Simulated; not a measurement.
# Be3As2: properties of a relaxed candidate

This session takes a relaxed cell of Be3As2 and sets out to compute bands, density of states and charges, tighten the relaxation, compute its phonons and repeat the electronic structure at other levels of theory.

Computed with an electronic-structure code (DFT PBE, scalar-relativistic, plane waves, PAW, unless a step names another level, unless a step's input says otherwise).

3 further runs of the same task are left out: 2 that didn't finish, 1 set aside as unsound or not needed.

### Step 1. The starting structure

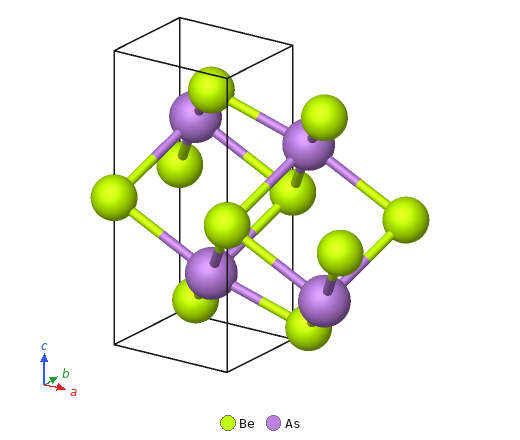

Start, viewed slightly off an axis; beryllium green, arsenic purple. 2×1×1 cells are drawn. Atoms on the faces are drawn again on the opposite ones.

As a file:

```
CELL_PARAMETERS angstrom
3.62806 0.00000 0.00000
-1.81403 3.14199 0.00000
0.00000 0.00000 6.01499
ATOMIC_POSITIONS crystal
Be 0.66667 0.33333 0.89154
Be 0.00000 0.00000 0.50000
Be 0.33333 0.66667 0.10846
As 0.33333 0.66667 0.73215
As 0.66667 0.33333 0.26785
```

It is the end of an earlier relaxation with the same method, from a generated guess; it is a trial structure. At a tolerance of 0.05 Å it has space group P-3m1 (No. 164); it has 13.71 Å³/atom, an uncorrected energy of +0.06 eV/atom over the elements.

### Step 2. Bands, states and charges

Contents of input.yaml:

```yaml
crystal:
  lattice:
    - [3.6280632369, 0.0, 0.0]
    - [-1.8140316185, 3.1419949297, 0.0]
    - [0.0, 0.0, 6.0149915829]
  atoms:
    - { symbol: Be, position: [0.6666666667, 0.3333333333, 0.8915365635] }
    - { symbol: Be, position: [0.0, 0.0, 0.5] }
    - { symbol: Be, position: [0.3333333333, 0.6666666667, 0.1084634365] }
    - { symbol: As, position: [0.3333333333, 0.6666666667, 0.7321498414] }
    - { symbol: As, position: [0.6666666667, 0.3333333333, 0.2678501586] }
basis:
  ecutwfc: 420
kpoints:
  mp_grid: { grid: [12, 12, 6] }
  band_path:
    path:
      - [[0.0, 0.0, 0.0], [0.5, 0.0, 0.0], [0.33333333, 0.33333333, 0.0], [0.0, 0.0, 0.0], [0.0, 0.0, 0.5], [0.5, 0.0, 0.5], [0.33333333, 0.33333333, 0.5], [0.0, 0.0, 0.5]]
      - [[0.5, 0.0, 0.5], [0.5, 0.0, 0.0]]
      - [[0.33333333, 0.33333333, 0.5], [0.33333333, 0.33333333, 0.0]]
    npoints: 14
hamiltonian:
  xc: pbe
scf:
  occupations: { method: gaussian, width: 0.1 }
  n_extra_bands: 12
output:
  forces: true
  stress: true
  eigenvalues: true
  populations: true
  dos: { projected: true, de: 0.02, nscf_kmesh: { grid: [15, 15, 8] } }
  bader: true
  write_density: true
  write_potential: true
  elf: true
  volumetric_format: npy
```

Run with:

```console
$ dft run input.yaml --threads 1 --pin off --max-ram 2048MiB --backend cpu --events-out ev --progress --plain --runs-dir out
```

The log of the run:

```text
Warning: RAYON_NUM_THREADS=1 ignored (pool sized by the plan → 1); use --threads N
scf.n_extra_bands = 12 over 18 filled bands (N_el = 36.0): the run solves 30 bands
Engine: dft, aarch64-unknown-linux-gnu
Pseudopotentials: kind: paw
Pseudopotential: Be, paw, valence charge 2, recommended cutoff 420 eV (normal), Be.paw
Pseudopotential: As, paw, valence charge 15, recommended cutoff 420 eV (normal), As.paw
Functional definition: PBE
  parameter kappa = 0.804
  parameter beta = 0.06672455060314922
  exchange = pbe_x(kappa = kappa, mu = beta*pi^2/3)
  correlation = pbe_c(beta = beta)
Crystal: 5 atoms, lattice volume = 68.567 Å³
Basis set: ecut = 420 eV, 1317 PW (Γ), exchange–correlation on 50×50×90 points (8 copies of the dense FFT grid, shifted against one another)
Bands: 30, of which v1, the nominal top of the filled ones, is band 18 counted from 1 (17 counted from 0)
Symmetry: 12 space group operations
Space group: P-3m1 (ITA 164), of the structure as read, at distance tolerance 4.1e-5 Å
k-points: 100 of 864
Non-local potential: Be, projectors of the file, l = 0: 2, l = 1: 2, l = 2: 1
Non-local potential: As, projectors of the file, l = 0: 2, l = 1: 2, l = 2: 3, l = 3: 1
PAW form: soft (Blöchl's): semilocal exchange-correlation on the pseudo side does not see the compensation charge
PAW one-centre angular grid: Be, 110 points (default); XC on 64 Gauss nodes
PAW one-centre angular grid: As, 590 points (default); XC on 64 Gauss nodes
Initial density: superposition of atomic densities (neutral atoms: chi_scale 0, normalization atom), corrected by the library's trained network
Initial wavefunctions: pseudopotential atomic-orbital guess
Functional: x = pbe(κ = 0.804, μ = 0.2195149727645171), c = pbe(β = 0.06672455060314922)
SCF iter   1: F=—  HF=-9990.289554 eV  |F-HF|=—  |Δ(HF+E_count)|=         —  Δρ=1.40e-3  dr2=1.58e-3  ethr=1.77e-3  ⟨swp⟩=5.8  Hψ=14055  notcnv=0  defer=147
preconditioner: auto → Kerker (q_TF=auto, 2.451 Å⁻¹)  [metal: Δε(μ)=0.066 eV  Ē_g=12.013 eV  σ=0.100 eV  W_gap=0.35  n_scr=22 (ndim 8)  ℏωp=17.9 eV  f_vac=0.000  D(μ)=0.64/eV (n_scr^D=2)]
SCF iter   2: F=—  HF=-9990.289717 eV  |F-HF|=—  |Δ(HF+E_count)|=   1.63e-4  Δρ=9.52e-4  dr2=7.21e-4  ethr=4.39e-6  ⟨swp⟩=2.1  Hψ=5514  notcnv=0  defer=201
SCF iter   3: F=—  HF=-9990.289773 eV  |F-HF|=—  |Δ(HF+E_count)|=   5.56e-5  Δρ=5.82e-4  dr2=2.71e-4  ethr=2.00e-6  ⟨swp⟩=2.5  Hψ=3867  notcnv=0  defer=201
SCF iter   4: F=—  HF=-9990.289881 eV  |F-HF|=—  |Δ(HF+E_count)|=   1.09e-4  Δρ=1.65e-4  dr2=2.88e-5  ethr=7.53e-7  ⟨swp⟩=2.0  Hψ=3196  notcnv=0  defer=201
SCF iter   5: F=—  HF=-9990.289857 eV  |F-HF|=—  |Δ(HF+E_count)|=   2.40e-5  Δρ=8.13e-5  dr2=6.90e-6  ethr=8.01e-8  ⟨swp⟩=2.9  Hψ=4386  notcnv=0  defer=201
SCF iter   6: F=—  HF=-9990.289857 eV  |F-HF|=—  |Δ(HF+E_count)|=   3.35e-7  Δρ=1.34e-5  dr2=2.05e-7  ethr=1.92e-8  ⟨swp⟩=3.0  Hψ=4250  notcnv=0  defer=201
SCF iter   7: F=-9990.289857 eV  HF=-9990.289857 eV  |F-HF|=4.33e-8  |Δ(HF+E_count)|=   2.85e-8  Δρ=5.22e-6  dr2=5.14e-8  ethr=2.78e-10  ⟨swp⟩=12.0  Hψ=20005  notcnv=0
SCF 1 converged in 7 iterations: F = -9990.289857 eV  dr2 = 5.14e-8
NSCF: frozen V_eff on 129 k-points
NSCF: frozen V_eff on 192 k-points
SCF converged after 7 iterations
Free energy (F): -9990.289857 eV
Harris-Foulkes:  -9990.289857 eV  (|F-HF|=4.33e-8)
Internal energy: -9990.286696 eV  (E = F + TS)
E sigma→0 (E₀):  -9990.288277 eV
Entropy (-TS):   -0.003161 eV (-0.632 meV/atom)
Fermi energy:    9.551953 eV
--- Per-component energies (eV) ---
  E_band       = -456.226864
  E_kinetic    = 265.098757
  E_local      = -3702.896895  (includes V_loc(G=0)·N_el)
  E_nonlocal   = -1327.564518
  E_hartree    = 2035.342036
  E_xc         = -216.704775
  E_vxc        = -219.884817  (∫ρ·V_xc dr)
  E_paw        = -3849.757948  (= ΣΔE_a)
  E_vpaw       = 458.325577  (= ΣTr[D̂ρ^β])
  E_aug_tail   = 0.000018  (compensation charges beyond the density's cutoff)
  E_ewald      = -3193.803371
  E_smearing   = -0.003161  (= −TS)
  E_closure    = 0.000000  (closes the sum)
  Σ components = -9990.289857   (vs F -9990.289857, Δ=0.00e0)
--- Forces (eV/Å), atoms counted from 1 ---
  atom   1  Be     0.00000000     0.00000000     0.00035354
  atom   2  Be    -0.00000000     0.00000000     0.00000000
  atom   3  Be    -0.00000000    -0.00000000    -0.00035354
  atom   4  As     0.00000000     0.00000000     0.00040608
  atom   5  As    -0.00000000    -0.00000000    -0.00040608
  max |Σ_I F_I| component: 1.73e-17 eV/Å
--- Stress (GPa, compression-positive) ---
        0.001149       0.000000       0.000000
        0.000000       0.001149       0.000000
       -0.000000       0.000000      -0.004822
  P = ⅓ Tr σ = -0.0008 GPa (-0.008 kbar)
--- Band table (eV; the first three rows and the last of 100) ---
  k-point 0: bands = ["-25.8583", "-25.8567", "-25.8526", "-25.8526", "-25.8507", "-25.8507", "-25.8346", "-25.8346", "-25.8330", "-25.8330", "-4.1665", "-2.1565", "2.0424", "8.2860", "8.2860", "9.2534", "9.6308", "9.6308", "12.3725", "12.4420", "12.5952", "12.5952", "13.5434", "14.0808", "14.0808", "15.8362", "15.8362", "16.5470", "17.1787", "17.9610"]
  k-point 1: bands = ["-25.8582", "-25.8567", "-25.8525", "-25.8525", "-25.8508", "-25.8508", "-25.8347", "-25.8347", "-25.8329", "-25.8329", "-4.0800", "-2.3904", "2.4677", "8.3053", "8.3318", "8.3318", "9.6324", "9.6324", "12.2708", "12.2708", "12.3631", "13.2987", "13.5315", "14.1157", "14.1157", "16.1357", "16.1357", "16.4821", "17.3045", "18.4477"]
  k-point 2: bands = ["-25.8581", "-25.8569", "-25.8523", "-25.8523", "-25.8510", "-25.8510", "-25.8348", "-25.8348", "-25.8328", "-25.8328", "-3.8261", "-2.8907", "3.5355", "6.6520", "8.4346", "8.4346", "9.6257", "9.6257", "11.8137", "11.8137", "12.3486", "13.4919", "13.9502", "13.9502", "14.5996", "16.2578", "17.0531", "17.0531", "17.6951", "19.1756"]
  k-point 99: bands = ["-25.8556", "-25.8556", "-25.8533", "-25.8512", "-25.8511", "-25.8511", "-25.8322", "-25.8317", "-25.8317", "-25.8311", "-1.4718", "-1.4718", "3.3818", "3.3818", "3.9580", "4.0062", "7.6333", "7.6333", "11.3735", "11.7069", "11.7069", "12.5339", "16.7027", "16.7027", "17.0063", "17.3631", "17.3631", "18.6734", "21.0378", "21.0378"]
--- Löwdin populations: 5 sites ---
  site symbol       q [e]
     0     Be      0.6410
     1     Be      0.6270
     2     Be      0.6410
     3     As     16.5167
     4     As     16.5167
  spilling = 0.029379 (of n_electrons = 36.000000)
--- Bader charges: 5 sites ---
  site symbol  charge [e]  shift [e]
     0     Be      1.4935     0.0000
     1     Be      1.4299     0.0004
     2     Be      1.4935     0.0000
     3     As     -2.2084     0.0002
     4     As     -2.2084     0.0002
  estimated error of the sums over rays = 2.9e-4 e
```

Run time: 68 s. Hardware: 1 thread of Arm Neoverse V1, shared host; peak memory 0.48 GiB.

Per atom:

```
atom  Löwdin electrons  Bader charge (e)  Bader volume (Å³)
 Be1              0.64             +1.49                2.9
 Be2              0.63             +1.43                3.7
 Be3              0.64             +1.49                2.9
 As4             16.52             -2.21               29.5
 As5             16.52             -2.21               29.5
```

The Löwdin counts miss 1.06 of the 36 electrons, which the atomic orbitals do not span, so they are no charges.

From bands.tsv, the levels nearest the Fermi level at the path's corners, in eV from the Fermi level:

| point | band 15 | band 16 | band 17 | band 18 | band 19 | band 20 | band 21 | band 22 |
| --- | --- | --- | --- | --- | --- | --- | --- | --- |
| Γ | -1.27 | -0.30 | 0.08 | 0.08 | 2.82 | 2.89 | 3.04 | 3.04 |
| M | -5.06 | -3.62 | -3.56 | -0.76 | 0.89 | 1.97 | 2.48 | 2.99 |
| K | -5.08 | -4.08 | -4.08 | -3.99 | -0.80 | 5.49 | 5.49 | 5.93 |
| Γ | -1.27 | -0.30 | 0.08 | 0.08 | 2.82 | 2.89 | 3.04 | 3.04 |
| A | -1.06 | -1.06 | 0.06 | 0.06 | 2.08 | 2.08 | 2.79 | 3.93 |
| L | -2.75 | -2.74 | -2.63 | -2.49 | 0.67 | 1.12 | 2.11 | 2.94 |
| H | -5.59 | -5.55 | -1.92 | -1.92 | 1.82 | 2.15 | 2.15 | 2.98 |
| A | -1.06 | -1.06 | 0.06 | 0.06 | 2.08 | 2.08 | 2.79 | 3.93 |
| L | -2.75 | -2.74 | -2.63 | -2.49 | 0.67 | 1.12 | 2.11 | 2.94 |
| M | -5.06 | -3.62 | -3.56 | -0.76 | 0.89 | 1.97 | 2.48 | 2.99 |
| H | -5.59 | -5.55 | -1.92 | -1.92 | 1.82 | 2.15 | 2.15 | 2.98 |
| K | -5.08 | -4.08 | -4.08 | -3.99 | -0.80 | 5.49 | 5.49 | 5.93 |

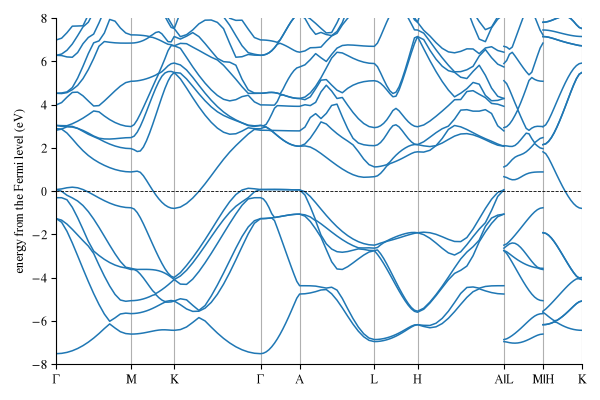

Bands along the path. Deeper bands lie below the window drawn.

Counts of states by energy window (eV from the Fermi level), total and by projection:

```
from  to  total  Be 2s  As 4p
  -7  -6   1.88   0.37   1.39
  -6  -5   1.57   0.19   1.19
  -5  -4   1.74   0.20   1.31
  -4  -3   2.06   0.18   1.60
  -3  -2   2.32   0.15   1.85
  -2  -1   1.70   0.07   1.39
  -1   0   0.68   0.04   0.53
   0   1   0.64   0.29   0.13
   1   2   1.31   0.52   0.14
   2   3   2.50   0.52   0.19
   3   4   2.42   0.36   0.21
   4   5   2.32   0.28   0.21
   5   6   2.18   0.27   0.19
```

A further 24 or so states lie below the table's range.

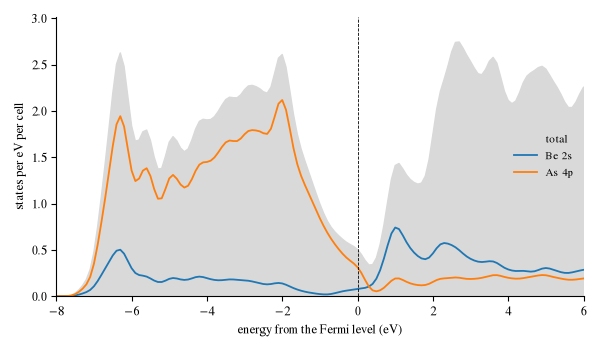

Total and projected density of states, smoothed over about 0.40 eV.

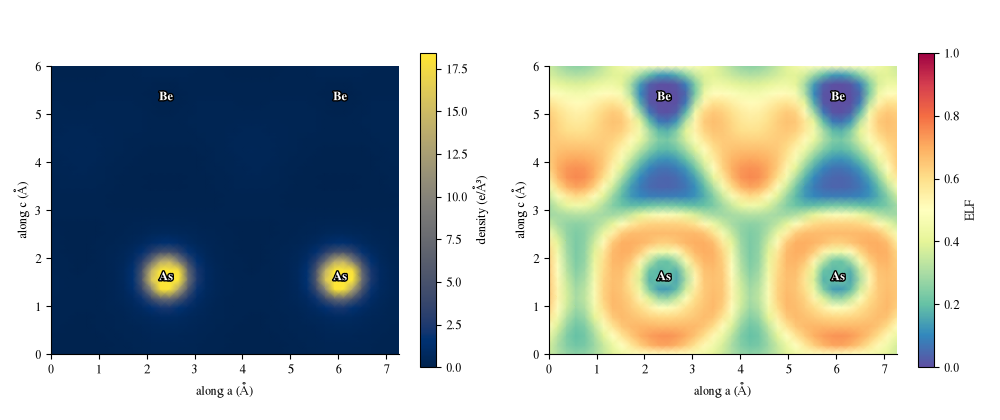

Density (left) and ELF (right) in a lattice plane of the grid's cell (edges 3.63 and 6.01 Å, at 0.333 of the third edge), which holds Be and As. Only atoms in the plane are labelled; the density scale stops at 18.43 e/Å³. Both are smooth fields of the valence electrons: close to the nuclei they are not physical.

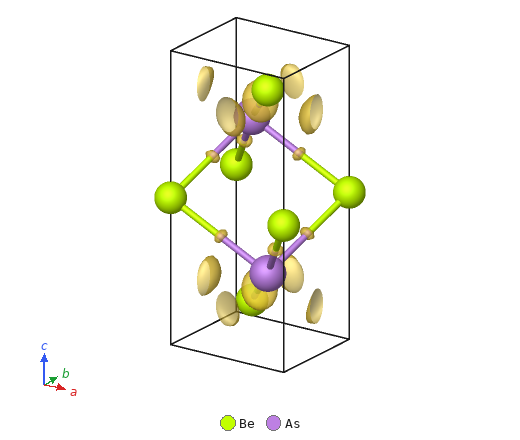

Surface of ELF = 0.75, drawn in one cell.

Outside the cores ELF peaks at 0.81 on the Be–As line, 1.0 Å from Be.

### Step 3. The same system, input altered

Contents of input.yaml:

```yaml
crystal:
  lattice:
    - [3.6280632369, 0.0, 0.0]
    - [-1.8140316185, 3.1419949297, 0.0]
    - [0.0, 0.0, 6.0149915829]
  atoms:
    - { symbol: Be, position: [0.6666666667, 0.3333333333, 0.8915365635] }
    - { symbol: Be, position: [0.0, 0.0, 0.5] }
    - { symbol: Be, position: [0.3333333333, 0.6666666667, 0.1084634365] }
    - { symbol: As, position: [0.3333333333, 0.6666666667, 0.7321498414] }
    - { symbol: As, position: [0.6666666667, 0.3333333333, 0.2678501586] }
basis:
  ecutwfc: 420
kpoints:
  mp_grid: { grid: [12, 12, 6] }
hamiltonian:
  xc: pbe
scf:
  occupations: { method: fermi_dirac, width: 1.0 }
  max_iter: 75
output:
  forces: true
  eigenvalues: true
  stress: true
```

Run with:

```console
$ dft run input.yaml --threads 1 --pin off --max-ram 2048MiB --backend cpu --events-out ev --progress --plain --runs-dir out
```

The log of the run, cut to the lines that bear on the results:

```text
Warning: RAYON_NUM_THREADS=1 ignored (pool sized by the plan → 1); use --threads N
band count auto-derived: 33 (N_el = 36.0; filled up to band 18; 23 by the electrons, moments and atoms)
[...]
Pseudopotentials: kind: paw
Pseudopotential: Be, paw, valence charge 2, recommended cutoff 420 eV (normal), Be.paw
Pseudopotential: As, paw, valence charge 15, recommended cutoff 420 eV (normal), As.paw
Functional definition: PBE
[...]
Crystal: 5 atoms, lattice volume = 68.567 Å³
[...]
  atom   2  Be     0.00000000    -0.00000000     0.00000000
  atom   3  Be    -0.00000000    -0.00000000    -0.18695344
  atom   4  As    -0.00000000     0.00000000    -0.38349433
  atom   5  As     0.00000000    -0.00000000     0.38349433
[...]
--- Stress (GPa, compression-positive) ---
        4.054209       0.000000       0.000000
       -0.000000       4.054209       0.000000
        0.000000       0.000000       5.351479
  P = ⅓ Tr σ = 4.4866 GPa (44.866 kbar)
--- Band table (eV; the first three rows and the last of 100) ---
[...]
```

Wall time 12 s (1 thread of Arm Neoverse V1, shared host); peak memory 0.43 GiB.

### Step 4. Can this result be trusted?

The program finished normally. That alone doesn't make the input a sound one.

The suspect setting: scf.occupations.method is fermi_dirac; scf.occupations.width is 1.0. Occupations are smeared over electronvolts, wider than many features of the bands. A Fermi-Dirac width of 1 eV is an electron temperature of 11600 K.

To undo it: set scf.occupations.method to gaussian and scf.occupations.width to 0.1.

```
    run     ending         energy change  pressure (GPa)  gap (eV)  force (eV/Å)  cycles  time
 step 2  converged                     0             0.0      0.00          0.00       7  68 s
altered  converged  +94.2 meV/atom (σ→0)             4.5      0.00          0.38       8  12 s
```

Changing the smearing moves the energy by +94.2 meV/atom (σ→0 values), and the pressure goes from 0.0 to 4.5 GPa and the largest force goes from 0.00 to 0.38 eV/Å.

[end of part 1 of 3]
